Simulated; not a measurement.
# Mg on Mo(110): change of the work function

Aim: the work function of Mo(110) at several coverages of Mg (hollow site), and the dipole that each adsorbate carries.

Calculated with an electronic-structure code; plane-wave DFT, PBE, built-in PAW.

## Step 1: Set-up

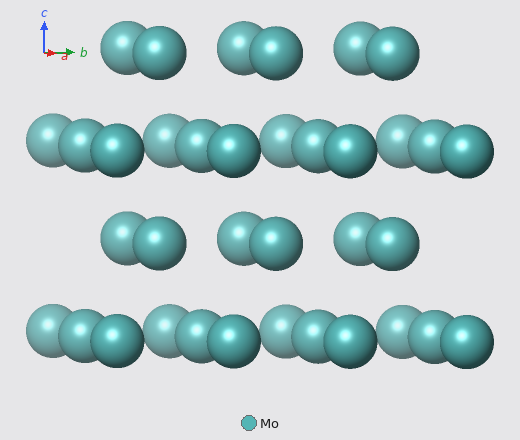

Start, viewed from the side, with the c axis up; molybdenum teal. 2×3×1 cells are drawn. Some periodic images of atoms are drawn too.

The cell holds 4 atoms: 4 Mo. Its edges and angles: a = 2.728 Å, b = 2.728 Å, c = 24.682 Å, α = 90.0°, β = 90.0°, γ = 70.5°. Vacuum lies along c.

## Step 2: The clean slab

The bare slab comes first, as the zero from which every change is counted. The two lowest layers are held at bulk places and the upper ones relax. The dipole correction removes the false field that a one-sided slab makes across the periodic vacuum, so each face gets a flat vacuum level of its own.

Input file input.yaml:

```yaml
crystal:
  lattice:
    - [2.2273863607, -1.575, 0.0]
    - [2.2273863607, 1.575, 0.0]
    - [0.0, 0.0, 24.6821590822]
  atoms:
    - { symbol: Mo, position: [0.0, 0.0, 0.3646358477] }
    - { symbol: Mo, position: [0.5, 0.5, 0.4548786159] }
    - { symbol: Mo, position: [0.0, 0.0, 0.5451213841] }
    - { symbol: Mo, position: [0.5, 0.5, 0.6353641523] }
kpoints:
  mp_grid: { grid: [12, 12, 1] }
hamiltonian:
  xc: pbe
scf:
  occupations: { method: fermi_dirac, width: 0.1 }
  convergence: { dr2_threshold: 1.0e-08 }
efield:
  axis: 3
  dipole_correction: true
  ramp_position: 0.97
  ramp_width: 0.06
relax:
  f_tol: 0.02
  max_steps: 60
  constraints: [{ sites: [0, 1] }]
output:
  write_potential: true
  write_density: true
  volumetric_format: npy
```

Launch:

```sh
$ dft run input.yaml --threads 4 --pin off --max-ram 16384MiB --backend cpu --events-out ev --progress --plain --runs-dir out
```

Numbers of over 12 decimals in the logs are rounded to 6 here.

Output:

```text
Engine: dft, x86_64-unknown-linux-gnu
Pseudopotentials: kind: paw
Pseudopotential: Mo, paw, valence charge 14, recommended cutoff 420 eV (normal), Mo.paw
Functional definition: PBE
  parameter kappa = 0.804
  parameter beta = 0.066725
  exchange = pbe_x(kappa = kappa, mu = beta*pi^2/3)
  correlation = pbe_c(beta = beta)
Crystal: 4 atoms, lattice volume = 173.177 Å³
Basis set: ecut = 420 eV, 3445 PW (Γ), exchange–correlation on 40×40×360 points (8 copies of the dense FFT grid, shifted against one another)
Bands: 34, of which v1, the nominal top of the filled ones, is band 28 counted from 1 (27 counted from 0)
Symmetry: 4 space group operations
k-points: 43 of 144
Non-local potential: Mo, projectors of the file, l = 0: 3, l = 1: 2, l = 2: 2, l = 3: 1
PAW form: soft (Blöchl's): semilocal exchange-correlation on the pseudo side does not see the compensation charge
PAW one-centre angular grid: Mo, 590 points (default); XC on 64 Gauss nodes
Initial density: superposition of atomic densities (neutral atoms: chi_scale 0, normalization atom), corrected by the library's trained network
Initial wavefunctions: pseudopotential atomic-orbital guess
Functional: x = pbe(κ = 0.804, μ = 0.219515), c = pbe(β = 0.066725)
SCF iter   1: F=—  HF=-19821.647127 eV  |F-HF|=—  |Δ(HF+E_count)|=         —  Δρ=3.78e-3  dr2=1.40e-1  ethr=1.77e-3  p=0.000 e·Å  D=1.43e-13 V/Å  ΔV_dip=-0.00 eV  dr2_dipole=1.17e-6  V_vac-E_F(+/−)=4.86/4.86 eV  ⟨swp⟩=8.9  Hψ=15645  notcnv=0  defer=5
efield: sawtooth ramp at fractional position 0.9700 (set: `efield.ramp_position`, or a place that a band, a saddle search or an elastic batch's reference lends), width 0.0600; the density the first Hamiltonian is built on has a dipole p = 0.000 e·Å; the dipole correction subtracts the counter field D = 1.43e-13 V/Å, which shifts the + side's vacuum level by -0.00 eV against the − side's; the planar-averaged density in the ramp window peaks in size at 1.4e-5 e/Å³
automatic band count: the SCF goes on with 40 bands, as 34 were too few: the levels above may hold too much charge
preconditioner: auto → LDOS  [metal: Δε(μ)=0.026 eV  Ē_g=5.170 eV  σ=0.100 eV  W_gap=0.07  n_scr=16 (ndim 8)  ℏωp=13.8 eV  f_vac=0.563  D(μ)=3.57/eV (n_scr^D=14)  β→1.0]
SCF iter   2: F=—  HF=-19821.643447 eV  |F-HF|=—  |Δ(HF+E_count)|=   3.68e-3  Δρ=1.93e-3  dr2=1.96e-2  ethr=2.50e-4  p=0.000 e·Å  D=4.94e-6 V/Å  ΔV_dip=-0.00 eV  dr2_dipole=1.04e-6  V_vac-E_F(+/−)=4.70/4.70 eV  ⟨swp⟩=2.1  Hψ=2763  notcnv=0  defer=21
SCF iter   3: F=—  HF=-19821.641434 eV  |F-HF|=—  |Δ(HF+E_count)|=   2.01e-3  Δρ=5.02e-4  dr2=1.45e-3  ethr=3.50e-5  p=0.000 e·Å  D=3.71e-6 V/Å  ΔV_dip=-0.00 eV  dr2_dipole=1.26e-7  V_vac-E_F(+/−)=4.72/4.72 eV  ⟨swp⟩=2.2  Hψ=2388  notcnv=0  defer=21
SCF iter   4: F=—  HF=-19821.641194 eV  |F-HF|=—  |Δ(HF+E_count)|=   2.40e-4  Δρ=1.36e-4  dr2=7.48e-5  ethr=2.60e-6  p=0.000 e·Å  D=1.74e-6 V/Å  ΔV_dip=-0.00 eV  dr2_dipole=3.27e-8  V_vac-E_F(+/−)=4.71/4.71 eV  ⟨swp⟩=3.0  Hψ=2598  notcnv=0  defer=21
SCF iter   5: F=—  HF=-19821.641217 eV  |F-HF|=—  |Δ(HF+E_count)|=   2.27e-5  Δρ=3.96e-5  dr2=6.14e-6  ethr=1.34e-7  p=0.000 e·Å  D=1.83e-7 V/Å  ΔV_dip=-0.00 eV  dr2_dipole=7.80e-10  V_vac-E_F(+/−)=4.70/4.70 eV  ⟨swp⟩=2.6  Hψ=2473  notcnv=0  defer=21
SCF iter   6: F=—  HF=-19821.641292 eV  |F-HF|=—  |Δ(HF+E_count)|=   7.51e-5  Δρ=1.55e-5  dr2=8.69e-7  ethr=1.10e-8  p=-0.000 e·Å  D=-9.96e-8 V/Å  ΔV_dip=0.00 eV  dr2_dipole=2.13e-12  V_vac-E_F(+/−)=4.70/4.70 eV  ⟨swp⟩=2.1  Hψ=2413  notcnv=0  defer=21
SCF iter   7: F=—  HF=-19821.641293 eV  |F-HF|=—  |Δ(HF+E_count)|=   4.78e-7  Δρ=4.02e-6  dr2=7.38e-8  ethr=1.55e-9  p=-0.000 e·Å  D=-1.29e-7 V/Å  ΔV_dip=0.00 eV  dr2_dipole=4.22e-11  V_vac-E_F(+/−)=4.69/4.69 eV  ⟨swp⟩=2.1  Hψ=2303  notcnv=0  defer=21
SCF iter   8: F=-19821.641293 eV  HF=-19821.641293 eV  |F-HF|=4.21e-9  |Δ(HF+E_count)|=   8.39e-8  Δρ=1.47e-6  dr2=6.63e-9  ethr=1.79e-11  p=-0.000 e·Å  D=-2.46e-8 V/Å  ΔV_dip=0.00 eV  dr2_dipole=1.27e-12  V_vac-E_F(+/−)=4.69/4.69 eV  ⟨swp⟩=10.7  Hψ=11450  notcnv=0
SCF 1 converged in 8 iterations: F = -19821.641293 eV  dr2 = 6.63e-9
  greatest PAW one-centre occupation: 0.998 electrons in one spin orbital (limit 2), on the Mo atom at site 0 (counted from 0), in its partial waves of l = 0
relax step   1: F+E_penalty+E_count = -19821.64129266 eV  Δ(F+E_penalty+E_count) = +0.000e0 eV  max|allowed force component| = 6.071e-1 eV/Å  Δτ_max = 0.0000 Å  (8 SCF iters, accepted)
Bands: 40, of which v1, the nominal top of the filled ones, is band 28 counted from 1 (27 counted from 0)
Initial density: handed on by an earlier stage of this run
Initial wavefunctions: those handed on with the density
iter 1 solved again at ethr=6.81e-4 eV; its pass at ethr=3.10e-3 eV (dr2=3.81e-1 eV) is discarded
SCF iter   1: F=—  HF=-19821.655306 eV  |F-HF|=—  |Δ(HF+E_count)|=         —  Δρ=9.01e-3  dr2=3.79e-1  ethr=6.81e-4  p=0.000 e·Å  D=7.11e-7 V/Å  ΔV_dip=-0.00 eV  dr2_dipole=2.16e-3  V_vac-E_F(+/−)=4.71/4.71 eV  ⟨swp⟩=1.6  Hψ=6582  notcnv=0  defer=26
efield: sawtooth ramp at fractional position 0.9700 (set: `efield.ramp_position`, or a place that a band, a saddle search or an elastic batch's reference lends), width 0.0600; the density the first Hamiltonian is built on has a dipole p = 0.000 e·Å; the dipole correction subtracts the counter field D = 7.11e-7 V/Å, which shifts the + side's vacuum level by -0.00 eV against the − side's; the planar-averaged density in the ramp window peaks in size at 3.6e-6 e/Å³
preconditioner: auto → LDOS  [metal: Δε(μ)=0.032 eV  Ē_g=5.280 eV  σ=0.100 eV  W_gap=0.08  n_scr=16 (ndim 8)  ℏωp=13.8 eV  f_vac=0.569  D(μ)=3.64/eV (n_scr^D=14)  β→1.0]
SCF iter   2: F=—  HF=-19821.637648 eV  |F-HF|=—  |Δ(HF+E_count)|=   1.77e-2  Δρ=4.01e-3  dr2=1.08e-1  ethr=6.78e-4  p=0.007 e·Å  D=7.44e-3 V/Å  ΔV_dip=-0.18 eV  dr2_dipole=1.22e-3  V_vac-E_F(+/−)=4.51/4.69 eV  ⟨swp⟩=2.3  Hψ=2710  notcnv=0  defer=26
SCF iter   3: F=—  HF=-19821.629268 eV  |F-HF|=—  |Δ(HF+E_count)|=   8.38e-3  Δρ=1.79e-3  dr2=1.82e-2  ethr=1.92e-4  p=0.006 e·Å  D=6.37e-3 V/Å  ΔV_dip=-0.16 eV  dr2_dipole=2.87e-4  V_vac-E_F(+/−)=4.55/4.71 eV  ⟨swp⟩=2.4  Hψ=3010  notcnv=0  defer=26
SCF iter   4: F=—  HF=-19821.625515 eV  |F-HF|=—  |Δ(HF+E_count)|=   3.75e-3  Δρ=4.20e-4  dr2=7.00e-4  ethr=3.26e-5  p=0.007 e·Å  D=7.29e-3 V/Å  ΔV_dip=-0.18 eV  dr2_dipole=1.75e-5  V_vac-E_F(+/−)=4.52/4.70 eV  ⟨swp⟩=3.0  Hψ=2790  notcnv=0  defer=26
[...]
SCF iter   2: F=—  HF=-19821.665863 eV  |F-HF|=—  |Δ(HF+E_count)|=   3.94e-3  Δρ=2.32e-3  dr2=4.41e-2  ethr=1.98e-4  p=0.006 e·Å  D=6.20e-3 V/Å  ΔV_dip=-0.15 eV  dr2_dipole=3.08e-3  V_vac-E_F(+/−)=4.55/4.71 eV  ⟨swp⟩=2.0  Hψ=2819  notcnv=0  defer=26
SCF iter   3: F=—  HF=-19821.662930 eV  |F-HF|=—  |Δ(HF+E_count)|=   2.93e-3  Δρ=8.29e-4  dr2=4.40e-3  ethr=7.87e-5  p=0.006 e·Å  D=6.03e-3 V/Å  ΔV_dip=-0.15 eV  dr2_dipole=6.38e-4  V_vac-E_F(+/−)=4.55/4.70 eV  ⟨swp⟩=2.0  Hψ=2289  notcnv=0  defer=26
SCF iter   4: F=—  HF=-19821.662280 eV  |F-HF|=—  |Δ(HF+E_count)|=   6.50e-4  Δρ=2.74e-4  dr2=4.17e-4  ethr=7.86e-6  p=0.005 e·Å  D=5.32e-3 V/Å  ΔV_dip=-0.13 eV  dr2_dipole=6.02e-5  V_vac-E_F(+/−)=4.57/4.70 eV  ⟨swp⟩=3.5  Hψ=3103  notcnv=0  defer=26
SCF iter   5: F=—  HF=-19821.662246 eV  |F-HF|=—  |Δ(HF+E_count)|=   3.41e-5  Δρ=7.82e-5  dr2=1.95e-5  ethr=7.44e-7  p=0.005 e·Å  D=5.03e-3 V/Å  ΔV_dip=-0.12 eV  dr2_dipole=1.52e-6  V_vac-E_F(+/−)=4.57/4.70 eV  ⟨swp⟩=2.5  Hψ=2528  notcnv=0  defer=26
SCF iter   6: F=—  HF=-19821.662254 eV  |F-HF|=—  |Δ(HF+E_count)|=   8.25e-6  Δρ=2.97e-5  dr2=1.84e-6  ethr=3.48e-8  p=0.005 e·Å  D=4.92e-3 V/Å  ΔV_dip=-0.12 eV  dr2_dipole=5.94e-9  V_vac-E_F(+/−)=4.57/4.70 eV  ⟨swp⟩=2.1  Hψ=2353  notcnv=0  defer=26
SCF iter   7: F=—  HF=-19821.662328 eV  |F-HF|=—  |Δ(HF+E_count)|=   7.36e-5  Δρ=1.27e-5  dr2=5.22e-7  ethr=3.28e-9  p=0.005 e·Å  D=4.84e-3 V/Å  ΔV_dip=-0.12 eV  dr2_dipole=2.75e-8  V_vac-E_F(+/−)=4.58/4.70 eV  ⟨swp⟩=2.2  Hψ=2457  notcnv=0  defer=26
SCF iter   8: F=—  HF=-19821.662328 eV  |F-HF|=—  |Δ(HF+E_count)|=   8.18e-8  Δρ=2.77e-6  dr2=3.20e-8  ethr=9.32e-10  p=0.005 e·Å  D=4.83e-3 V/Å  ΔV_dip=-0.12 eV  dr2_dipole=1.58e-9  V_vac-E_F(+/−)=4.58/4.70 eV  ⟨swp⟩=2.8  Hψ=3060  notcnv=0  defer=26
SCF iter   9: F=-19821.662328 eV  HF=-19821.662328 eV  |F-HF|=6.66e-9  |Δ(HF+E_count)|=   1.91e-8  Δρ=8.01e-7  dr2=1.26e-9  ethr=1.79e-11  p=0.005 e·Å  D=4.82e-3 V/Å  ΔV_dip=-0.12 eV  dr2_dipole=1.60e-13  V_vac-E_F(+/−)=4.58/4.70 eV  ⟨swp⟩=10.0  Hψ=11125  notcnv=0
SCF 3 converged in 9 iterations: F = -19821.662328 eV  dr2 = 1.26e-9
relax step   3: F+E_penalty+E_count = -19821.66232783 eV  Δ(F+E_penalty+E_count) = -2.104e-2 eV  max|allowed force component| = 1.718e-1 eV/Å  Δτ_max = 0.0695 Å  (9 SCF iters, accepted)
SCF iter   1: F=—  HF=-19821.663908 eV  |F-HF|=—  |Δ(HF+E_count)|=         —  Δρ=8.39e-4  dr2=3.50e-3  ethr=6.23e-5  p=0.005 e·Å  D=4.82e-3 V/Å  ΔV_dip=-0.12 eV  dr2_dipole=1.17e-4  V_vac-E_F(+/−)=4.57/4.69 eV  ⟨swp⟩=2.4  Hψ=3395  notcnv=0  defer=26
efield: sawtooth ramp at fractional position 0.9700 (set: `efield.ramp_position`, or a place that a band, a saddle search or an elastic batch's reference lends), width 0.0600; the density the first Hamiltonian is built on has a dipole p = 0.005 e·Å; the dipole correction subtracts the counter field D = 4.82e-3 V/Å, which shifts the + side's vacuum level by -0.12 eV against the − side's; the planar-averaged density in the ramp window peaks in size at 4.2e-6 e/Å³
preconditioner: auto → LDOS  [metal: Δε(μ)=0.010 eV  Ē_g=5.198 eV  σ=0.100 eV  W_gap=0.02  n_scr=16 (ndim 8)  ℏωp=13.8 eV  f_vac=0.567  D(μ)=3.47/eV (n_scr^D=14)  β→1.0]
SCF iter   2: F=—  HF=-19821.663780 eV  |F-HF|=—  |Δ(HF+E_count)|=   1.28e-4  Δρ=4.26e-4  dr2=1.37e-3  ethr=6.24e-6  p=0.004 e·Å  D=4.06e-3 V/Å  ΔV_dip=-0.10 eV  dr2_dipole=2.10e-5  V_vac-E_F(+/−)=4.60/4.70 eV  ⟨swp⟩=2.0  Hψ=2569  notcnv=0  defer=26
SCF iter   3: F=—  HF=-19821.663681 eV  |F-HF|=—  |Δ(HF+E_count)|=   9.95e-5  Δρ=1.70e-4  dr2=1.67e-4  ethr=2.44e-6  p=0.004 e·Å  D=4.18e-3 V/Å  ΔV_dip=-0.10 eV  dr2_dipole=3.14e-6  V_vac-E_F(+/−)=4.59/4.69 eV  ⟨swp⟩=2.0  Hψ=2242  notcnv=0  defer=26
SCF iter   4: F=—  HF=-19821.663649 eV  |F-HF|=—  |Δ(HF+E_count)|=   3.19e-5  Δρ=4.02e-5  dr2=5.53e-6  ethr=2.98e-7  p=0.004 e·Å  D=4.07e-3 V/Å  ΔV_dip=-0.10 eV  dr2_dipole=5.62e-7  V_vac-E_F(+/−)=4.60/4.70 eV  ⟨swp⟩=3.4  Hψ=3040  notcnv=0  defer=26
SCF iter   5: F=—  HF=-19821.663725 eV  |F-HF|=—  |Δ(HF+E_count)|=   7.59e-5  Δρ=1.24e-5  dr2=5.72e-7  ethr=9.88e-9  p=0.004 e·Å  D=3.99e-3 V/Å  ΔV_dip=-0.10 eV  dr2_dipole=4.18e-8  V_vac-E_F(+/−)=4.60/4.70 eV  ⟨swp⟩=2.7  Hψ=2653  notcnv=0  defer=26
SCF iter   6: F=—  HF=-19821.663725 eV  |F-HF|=—  |Δ(HF+E_count)|=   2.09e-7  Δρ=3.79e-6  dr2=5.84e-8  ethr=1.02e-9  p=0.004 e·Å  D=3.95e-3 V/Å  ΔV_dip=-0.10 eV  dr2_dipole=2.26e-9  V_vac-E_F(+/−)=4.60/4.70 eV  ⟨swp⟩=2.3  Hψ=2344  notcnv=0  defer=26
SCF iter   7: F=-19821.663725 eV  HF=-19821.663725 eV  |F-HF|=3.88e-9  |Δ(HF+E_count)|=   3.94e-8  Δρ=1.57e-6  dr2=8.52e-9  ethr=1.79e-11  p=0.004 e·Å  D=3.94e-3 V/Å  ΔV_dip=-0.10 eV  dr2_dipole=2.52e-10  V_vac-E_F(+/−)=4.60/4.70 eV  ⟨swp⟩=10.8  Hψ=11535  notcnv=0
SCF 4 converged in 7 iterations: F = -19821.663725 eV  dr2 = 8.52e-9
relax step   4: F+E_penalty+E_count = -19821.66372504 eV  Δ(F+E_penalty+E_count) = -1.397e-3 eV  max|allowed force component| = 6.159e-3 eV/Å  Δτ_max = 0.0105 Å  (7 SCF iters, accepted)
NSCF: frozen V_eff on 43 k-points
the band table was solved once a step of the walk had ended and its energy, with any forces and stress, was formed, with the checks that follow a solve (8332 applications of the Hamiltonian). They found nothing against the state; the energy, forces and stress were not computed again (output.eigenvalues in the input reference)
SCF converged after 7 iterations
Free energy (F): -19821.663725 eV
Harris-Foulkes:  -19821.663725 eV  (|F-HF|=3.88e-9)
Internal energy: -19821.546906 eV  (E = F + TS)
E sigma→0 (E₀):  -19821.605316 eV
Entropy (-TS):   -0.116819 eV (-29.205 meV/atom)
Fermi energy:    4.749028 eV
Dipole field:    D = 0.003959 V/Å  (p = 0.003789 e·Å, saw-weighted, corrected)
Work function:   Φ+ = 4.5981 eV   Φ− = 4.6959 eV
Levels:          The Fermi level and band energies are counted from a zero that moves with the ramp; work functions are not
--- Per-component energies (eV) ---
  E_band       = -1128.803107
  E_kinetic    = 1758.636083
  E_local      = -73076.344857  (includes V_loc(G=0)·N_el)
  E_nonlocal   = 573.008631
  E_hartree    = 35551.714946
  E_xc         = -730.509319
  E_vxc        = -911.323819  (∫ρ·V_xc dr)
  E_paw        = -12805.328645  (= ΣΔE_a)
  E_vpaw       = -576.218631  (= ΣTr[D̂ρ^β])
  E_aug_tail   = 0.000170  (compensation charges beyond the density's cutoff)
  E_efield     = 0.000007  (sawtooth field / dipole correction)
  E_vefield    = 0.002053  (∫n·V_field dr)
  E_ewald      = 28907.276077
  E_smearing   = -0.116819  (= −TS)
  E_closure    = 0.000000  (closes the sum)
  Σ components = -19821.663725   (vs F -19821.663725, Δ=0.00e0)
--- Forces (eV/Å), atoms counted from 1 ---
  atom   1  Mo     0.00000000     0.00000000     0.48968387
  atom   2  Mo     0.00000000    -0.00000000    -0.48732705
  atom   3  Mo     0.00000000    -0.00000000    -0.00615933
  atom   4  Mo     0.00000000     0.00000000     0.00374754
  max |Σ_I F_I| component: 5.50e-5 eV/Å
--- Band table (eV; the first three rows and the last of 43) ---
  k-point 0: bands = [... 24 lower, 3.2679, 3.3587, 3.5222, 3.7666, 4.8655, 5.1015, 5.8499, 5.9160, ... 8 higher]
  k-point 1: bands = [... 24 lower, 3.1262, 3.2374, 3.5562, 3.9741, 4.5550, 5.1890, 5.4643, 5.7715, ... 8 higher]
  k-point 2: bands = [... 24 lower, 2.9540, 3.0742, 3.7021, 3.9784, 4.4501, 4.6794, 5.6510, 5.7078, ... 8 higher]
  k-point 42: bands = [... 24 lower, 3.2412, 5.2680, 5.2859, 5.5507, 5.7353, 6.1980, 7.4154, 7.7054, ... 8 higher]
--- Relaxed structure (4 steps of the walk, 3 accepted, 0 SCFs on fresh bases) ---
  F+E_penalty+E_count = -19821.66372504 eV   max|allowed force component| = 6.159e-3 eV/Å
  atoms:
    - { symbol: Mo, position: [0.0, 0.0, 0.364636] }
    - { symbol: Mo, position: [0.500000, 0.500000, 0.454879] }
    - { symbol: Mo, position: [-3.918100923963264e-19, 3.918100923963264e-19, 0.546022] }
    - { symbol: Mo, position: [0.500000, 0.500000, 0.632974] }
```

Elapsed: 41 s, on 4 threads of Intel Xeon Platinum 8259CL at 2.50GHz (Skylake/Cascade Lake), shared host; peak memory 0.67 GiB; 2.3 min of CPU time.

Step by step:

```tsv
step	energy less that of the first step (eV)	largest force component (eV/Å)
1	0.0000	0.6071
2	0.0156	0.8030
3	-0.0210	0.1718
4	-0.0224	0.0062
```

Relaxation step 2 was tried and not accepted.

The run keeps the 4 symmetry operations that it works with, so distortions that break them were not tested.

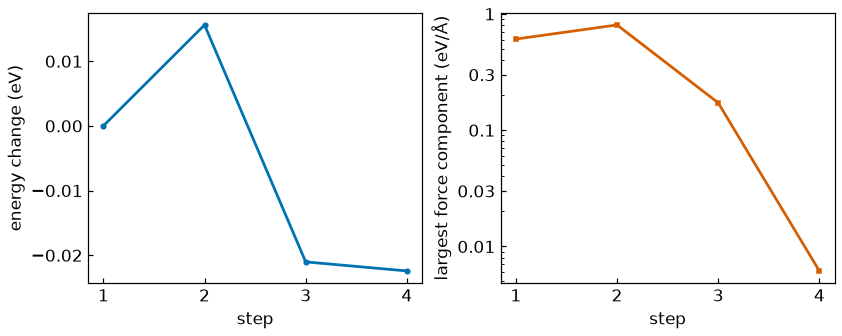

Energy and largest force along the relaxation.

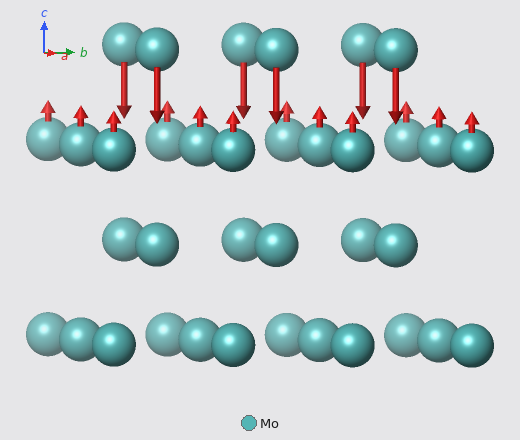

Displacements in the relaxation, exaggerated; the longest in the cell stands for 0.06 Å. 2×3×1 cells are drawn. Some periodic images of atoms are drawn too.

The atoms that moved most (Å):

```tsv
atom	dx	dy	dz	length
Mo4	0.000	0.000	-0.059	0.059
Mo3	0.000	0.000	0.022	0.022
```

Final coordinates:

```xyz
4
Lattice="2.2274 -1.5750 0.0000 2.2274 1.5750 0.0000 0.0000 0.0000 24.6822" Properties=species:S:1:pos:R:3
Mo    0.0000    0.0000    9.0000
Mo    2.2274    0.0000   11.2274
Mo    0.0000    0.0000   13.4770
Mo    2.2274    0.0000   15.6232
```

Numbers from this step:

```yaml
energy_at_zero_smearing: -19821.6053 eV
work_function_upper_face: 4.598 eV
work_function_lower_face: 4.696 eV
dipole_along_the_normal: 0.003789 e·Å
step_between_the_vacuum_levels: -0.09771 eV
```

Running mean over 2.227 Å of the planar mean; the ramp of the sawtooth is left out. Electron's electrostatic potential energy less the Fermi level against z:

```tsv
z (Å)	electron's electrostatic potential energy less the Fermi level (eV)
4	4.69
5	4.68
6	4.55
7	3.21
8	-5.98
9	-12.4
10	-12.7
11	-12.9
12	-12.7
13	-12.8
14	-13.4
15	-13.3
16	-11.5
17	-1.49
18	3.99
19	4.54
20	4.59
21	4.60
```

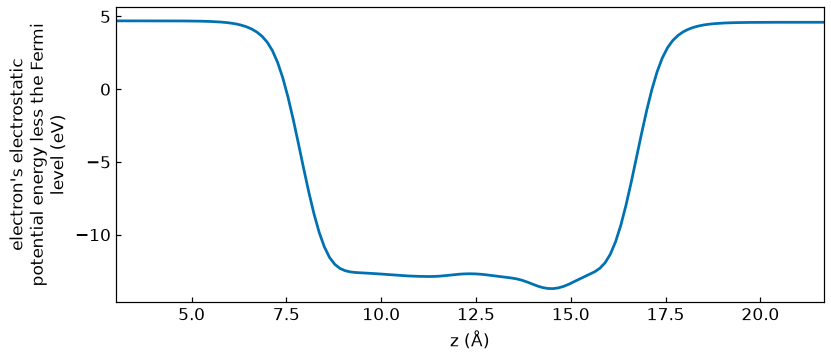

Electron's electrostatic potential energy less the Fermi level, plotted against z.

The relaxation took 4 steps and lowered the energy by 0.022 eV; the largest force on the free atoms ends at 0.0062 eV/Å.

The work function of the upper face is 4.60 eV.

(Continued in part 2 of 4.)

[Logs are printed without paths, hosts, clocks, repeated set-up lines and the standing remarks that a program may print on its own settings, such as how far it seeks lower states.]

[Hosts, paths, dates, database ids (printed as entryN), source tags and the programs' standing remarks are cut or masked in the printed files.]

[Maps of the electrostatic potential energy from the program leave out the sawtooth potential of an applied field or a dipole correction, so their vacuum need not be flat; planar profiles and work functions include it.]
